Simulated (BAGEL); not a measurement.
# CH4F2Ge (SMILES F[CH2][GeH2][F]): B3LYP/6-31G(d) (density fitting with qzvpp-jkfit, spherical functions)

What is the energy change on altering one bond length of CH4F2Ge at B3LYP/6-31G* (density fitting with qzvpp-jkfit, spherical functions)? 

The calculation is run with BAGEL 1.2.2.

## 1. Starting point

CH4F2Ge: 8 atoms, total charge 0, spin state singlet. As SMILES, `F[CH2][GeH2][F]`. The shape comes from GFN2-xTB, which is rough for such elements, and wasn't checked as a minimum. This is one conformer, not always the lowest.

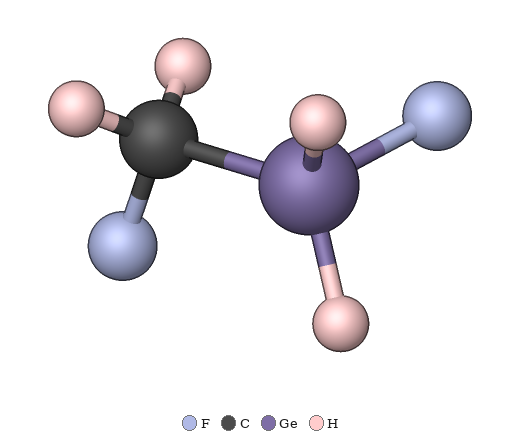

The structure, seen from a chosen angle (fluorine light blue, carbon dark grey, germanium purple, hydrogen pink).

## 2. The energy at B3LYP/6-31G(d) (density fitting with qzvpp-jkfit, spherical functions)

input.json

```json
{ "bagel" : [

{
  "title" : "molecule",
  "basis" : "6-31gs.json",
  "df_basis" : "qzvpp-jkfit",
  "angstrom" : "true",
  "geometry" : [
    { "atom" : "F", "xyz" : [   -1.506390,    1.247670,    0.108630 ] },
    { "atom" : "C", "xyz" : [   -0.162690,    1.040910,   -0.102120 ] },
    { "atom" : "Ge", "xyz" : [    0.223870,   -0.887940,    0.245570 ] },
    { "atom" : "F", "xyz" : [    0.418160,   -1.574310,   -1.349680 ] },
    { "atom" : "H", "xyz" : [    0.372460,    1.721220,    0.562600 ] },
    { "atom" : "H", "xyz" : [    0.047660,    1.304340,   -1.141870 ] },
    { "atom" : "H", "xyz" : [    1.551580,   -1.206050,    0.878900 ] },
    { "atom" : "H", "xyz" : [   -0.944650,   -1.645850,    0.797990 ] }
  ]
},
{ "title" : "ks", "xc_func" : "b3lyp" },
{ "title" : "print", "file" : "orbitals.molden", "orbitals" : "true" }

]}
```

The basis set 6-31G* is read from a file made from the Basis Set Exchange's data (not shown).

Command:

```
$ BAGEL_NUM_THREADS=1 BAGEL input.json > input.out
```

The program printed:

```text
* using 1 threads per process

  ===============================================================
  ===============================================================

  *** Geometry ***

  { "atom" : "F", "xyz" : [     -2.846665,      2.357755,      0.205281 ] },
  { "atom" : "C", "xyz" : [     -0.307440,      1.967035,     -0.192979 ] },
  { "atom" : "Ge", "xyz" : [      0.423053,     -1.677963,      0.464060 ] },
  { "atom" : "F", "xyz" : [      0.790208,     -2.975015,     -2.550526 ] },
  { "atom" : "H", "xyz" : [      0.703847,      3.252634,      1.063160 ] },
  { "atom" : "H", "xyz" : [      0.090064,      2.464845,     -2.157822 ] },
  { "atom" : "H", "xyz" : [      2.932061,     -2.279104,      1.660880 ] },
  { "atom" : "H", "xyz" : [     -1.785130,     -3.110206,      1.507983 ] },

  Number of auxiliary basis functions:      567

  Since a DF basis is specified, we compute 2- and 3-index integrals:
    o Being stored without compression. Storage requirement is 0.031 GB

  Number of basis functions:       82
  Number of electrons      :       60

    * METHOD: MOLECULE                             0.30

  *** Kohn-Sham DFT ***

    * Removing 13941 points whose weight is below 1.00e-10
    * Grid points: 105307

  === Nuclear Repulsion ===
   294.1856670841

       - DIIS with orbital gradients will be used.

  === KS iteration (b3lyp / 6-31gs.json) ===
      0      -2211.59860057          0.11916288           0.37
      1      -1866.86876787          0.22249568           0.35
      2      -2151.91077418          0.11838925           0.35
      3      -2134.35610303          0.25021168           0.35
      4      -2178.17003912          0.22158943           0.35
      5      -2178.43202965          0.22565566           0.35
      6      -2178.51727541          0.22531715           0.35
      7      -2048.65542668          0.30241494           0.35
      8      -2157.37714535          0.15622434           0.36
      9      -2181.63037292          0.24551974           0.36
[... 68 lines of this table left out ...]
     78      -2316.95317765          0.00000012           0.39
     79      -2316.95317765          0.00000003           0.39
     80      -2316.95317765          0.00000002           0.38
     81      -2316.95317765          0.00000000           0.37
    * SCF iteration converged.

    * Permanent dipole moment:
           (   -0.441765,    -0.413779,    -0.694993) a.u.

    * METHOD: KS                                  30.18

    * METHOD: PRINT                                0.01

  ===============================================================
```

Wall time 31 s (1 thread of Arm Neoverse V2, shared host); peak memory 0.46 GiB.

## 3. The distorted shape

job.json

```json
{ "bagel" : [

{
  "title" : "molecule",
  "basis" : "6-31gs.json",
  "df_basis" : "qzvpp-jkfit",
  "angstrom" : true,
  "geometry" : [
    { "atom" : "F", "xyz" : [   -1.569487,    1.168652,    0.420513 ] },
    { "atom" : "C", "xyz" : [   -0.225787,    0.961892,    0.209763 ] },
    { "atom" : "Ge", "xyz" : [    0.160773,   -0.966958,    0.557453 ] },
    { "atom" : "F", "xyz" : [    0.355063,   -1.653328,   -1.037797 ] },
    { "atom" : "H", "xyz" : [    0.309363,    1.642202,    0.874483 ] },
    { "atom" : "H", "xyz" : [    0.047660,    1.304340,   -1.141870 ] },
    { "atom" : "H", "xyz" : [    1.488483,   -1.285068,    1.190783 ] },
    { "atom" : "H", "xyz" : [   -1.007747,   -1.724868,    1.109873 ] }
  ]
},
{ "title" : "ks", "xc_func" : "b3lyp" },
{ "title" : "print", "file" : "orbitals.molden", "orbitals" : true }

]}
```

The basis set 6-31G* is read from a file made from the Basis Set Exchange's data (not shown).

Command:

```
$ BAGEL_NUM_THREADS=1 BAGEL job.json > job.out
```

The program printed:

```text
* using 1 threads per process

  ===============================================================
  ===============================================================

  *** Geometry ***

  { "atom" : "F", "xyz" : [     -2.965901,      2.208432,      0.794654 ] },
  { "atom" : "C", "xyz" : [     -0.426676,      1.817712,      0.396395 ] },
  { "atom" : "Ge", "xyz" : [      0.303817,     -1.827286,      1.053433 ] },
  { "atom" : "F", "xyz" : [      0.670972,     -3.124337,     -1.961152 ] },
  { "atom" : "H", "xyz" : [      0.584611,      3.103312,      1.652533 ] },
  { "atom" : "H", "xyz" : [      0.090064,      2.464845,     -2.157822 ] },
  { "atom" : "H", "xyz" : [      2.812825,     -2.428427,      2.250254 ] },
  { "atom" : "H", "xyz" : [     -1.904366,     -3.259528,      2.097356 ] },

  Number of auxiliary basis functions:      567

  Since a DF basis is specified, we compute 2- and 3-index integrals:
    o Being stored without compression. Storage requirement is 0.031 GB

  Number of basis functions:       82
  Number of electrons      :       60

    * METHOD: MOLECULE                             0.30

  *** Kohn-Sham DFT ***

    * Removing 13553 points whose weight is below 1.00e-10
    * Grid points: 105695

  === Nuclear Repulsion ===
   292.6022564005

       - DIIS with orbital gradients will be used.

  === KS iteration (b3lyp / 6-31gs.json) ===
      0      -2196.73214535          0.11275942           0.37
      1      -1857.34444337          0.20877432           0.36
      2      -2152.56132808          0.11827881           0.36
      3      -2174.91416941          0.23967936           0.36
      4      -2200.79841961          0.22616517           0.36
      5      -2197.42778364          0.25420859           0.36
      6      -2196.14658231          0.26588321           0.36
      7      -2096.31623287          0.25968489           0.36
      8      -2202.93401212          0.15041951           0.36
      9      -2224.63582578          0.25979057           0.36
[... 25 lines of this table left out ...]
     35      -2316.91778405          0.00000009           0.36
     36      -2316.91778405          0.00000002           0.35
     37      -2316.91778405          0.00000001           0.36
     38      -2316.91778405          0.00000000           0.36
    * SCF iteration converged.

    * Permanent dipole moment:
           (   -0.403981,    -0.371818,    -0.807887) a.u.

    * METHOD: KS                                  14.56

    * METHOD: PRINT                                0.01

  ===============================================================
```

It took 15 s on 1 thread of Arm Neoverse V2, shared host; peak memory 0.46 GiB.

## 4. Summary of results

At B3LYP/6-31G* (density fitting with qzvpp-jkfit, spherical functions):

| quantity | value |
| --- | --- |
| first shape: total energy | -2316.95318 Eh |
| first shape: dipole moment | 2.34 D |
| first shape: HOMO energy | -8.11 eV |
| first shape: LUMO energy | -0.18 eV |
| first shape: HOMO–LUMO gap | 7.94 eV |
| distorted shape: total energy | -2316.91778 Eh |
| distorted shape: dipole moment | 2.48 D |
| distorted shape: HOMO energy | -8.13 eV |
| distorted shape: LUMO energy | -0.48 eV |
| distorted shape: HOMO–LUMO gap | 7.65 eV |
| energy change with the C2–H6 bond stretched from 1.093 to 1.421 Å | 0.963 eV |

With the C2–H6 bond stretched from 1.093 to 1.421 Å the energy rises by 0.96 eV (22.2 kcal/mol). The first shape isn't relaxed at this level, so the change isn't measured from a minimum.
